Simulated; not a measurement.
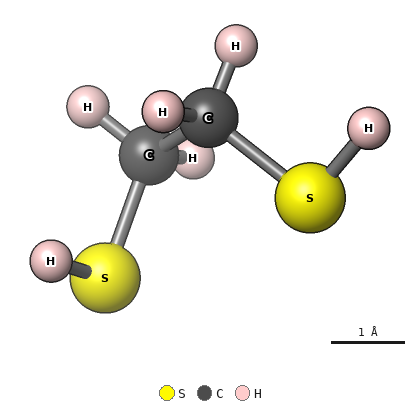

Fig. 1: The structure as given in the input (ball-and-stick view, seen at a tilt).

Energy and gradient calculation of C2H6S2

The run: energy and gradient calculation of C2H6S2, SMILES SCCS. Method and program: CAM-B3LYP/aug-cc-pVDZ, RKS.

The geometry comes from this level: PBE0-D4/def2-TZVP. Figures and captions count atoms from 1; the log counts them from 0 in places.

What the program printed:
```
Functional definition: CAM-B3LYP
  name "CAM-B3LYP"
  parameter alpha = 0.19
  parameter beta = 0.46
  parameter omega = 0.33/bohr
  parameter ac = 0.81
  exchange = (1 - alpha - beta)*b88_x + beta*b88_x_sr(omega) + alpha*exact_x + beta*exact_x_lr(omega)
  correlation = (1 - ac)*vwn5_c + ac*lyp_c
514 factors; integrals over basis functions are off by at most 3.3e-1 eV
514 factors; integrals over basis functions are off by at most 2.7e-4 eV
mean field evaluation 1: about -23837.3548 eV, gradient 4.4e1 eV
mean field evaluation 2: about -23836.5837 eV, gradient 4.6e1 eV
mean field evaluation 4: about -23842.0873 eV, gradient 9.2e-1 eV
mean field evaluation 8: about -23842.0920 eV, gradient 1.2e-2 eV
mean field -23842.09202784 eV, -876.1807212728 hartree, gradient 3.4e-5 eV, S^2 0.000000; 0 other end points of the search recorded, 0 dependent functions left out
the calculation of the forces begins
reference -23842.09219330 eV, -876.1807273533 hartree; 25, 25 occupied and 129, 129 virtual orbitals, 514 factors
Total energy: -23842.09219330 eV, -876.1807273533 hartree
Atom 0 at    -1.358380     0.439560    -1.287320 Å, force    -0.147866    -0.141564    -0.344123 eV/Å
Atom 1 at    -0.269010     0.629000     0.156960 Å, force     0.106085     0.032275     0.128426 eV/Å
Atom 2 at     0.304070    -0.708350     0.574850 Å, force    -0.085178     0.021614     0.188867 eV/Å
Atom 3 at     1.193920    -1.583080    -0.735920 Å, force     0.087630    -0.371184    -0.231627 eV/Å
Atom 4 at    -2.158550     1.474230    -0.985360 Å, force    -0.181878     0.193108     0.018119 eV/Å
Atom 5 at    -0.849690     1.044060     0.983190 Å, force    -0.059914     0.042641     0.127738 eV/Å
Atom 6 at     0.536230     1.328480    -0.079790 Å, force     0.123980     0.094418    -0.020294 eV/Å
Atom 7 at    -0.500020    -1.390110     0.860310 Å, force    -0.131231    -0.069470     0.068922 eV/Å
Atom 8 at     0.958460    -0.582070     1.440130 Å, force     0.079181     0.039343     0.123864 eV/Å
Atom 9 at     2.142980    -0.651680    -0.927040 Å, force     0.209189     0.158818    -0.059893 eV/Å
Dipole moment:     0.057728     0.371904     0.446709 e Å
```

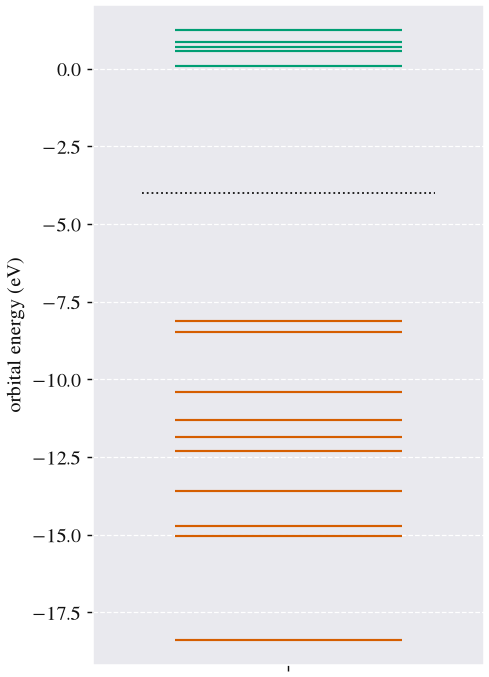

Fig. 2: Orbital energies near the frontier; the dotted line parts filled from empty levels, and levels within 0.02 eV of each other stand side by side. Highest filled −8.12 eV, lowest empty 0.09 eV, 8.21 eV apart.

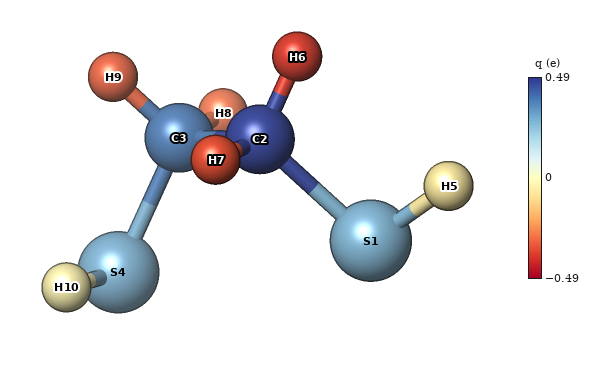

Fig. 3: Mulliken charges, as the colour of each atom (ball-and-stick view, seen at a tilt; atoms are numbered from 1 in the order of the input). By element: S +0.27 to +0.29, C +0.38 to +0.47 and H −0.37 to −0.03 e.

The run was set up as follows.

Input file:
```yaml
crystal:
  periodic: [false, false, false]
  atoms:
    - {symbol: S, position_ang: [-1.358380, 0.439560, -1.287320]}
    - {symbol: C, position_ang: [-0.269010, 0.629000, 0.156960]}
    - {symbol: C, position_ang: [0.304070, -0.708350, 0.574850]}
    - {symbol: S, position_ang: [1.193920, -1.583080, -0.735920]}
    - {symbol: H, position_ang: [-2.158550, 1.474230, -0.985360]}
    - {symbol: H, position_ang: [-0.849690, 1.044060, 0.983190]}
    - {symbol: H, position_ang: [0.536230, 1.328480, -0.079790]}
    - {symbol: H, position_ang: [-0.500020, -1.390110, 0.860310]}
    - {symbol: H, position_ang: [0.958460, -0.582070, 1.440130]}
    - {symbol: H, position_ang: [2.142980, -0.651680, -0.927040]}
basis:
  gaussian:
    orbitals: aug-cc-pVDZ
    fitting:
      mean_field: def2-universal-jkfit
hamiltonian:
  xc: {name: CAM-B3LYP}
output:
  forces: true
  orbitals: {seedname: orbitals}
```

Run as:
```bash
dft run molecule.yaml --threads 1 --pin off --max-ram 3480MiB --events-out events.jsonl --progress --plain --runs-dir runs
```

Results in brief:

- outcome: converged
- total energy: −876.180727 hartree
- basis functions: 154
- largest force: 0.446 eV/Å
- SCF solution under orbital rotations: stable
- HOMO: −8.12 eV
- LUMO: 0.09 eV
- dipole moment: 2.81 D
- hardware: 1 thread of Arm Neoverse V2, 24 GiB of memory available, shared host
- wall time: 5.7 s
- peak memory: 0.3 GiB
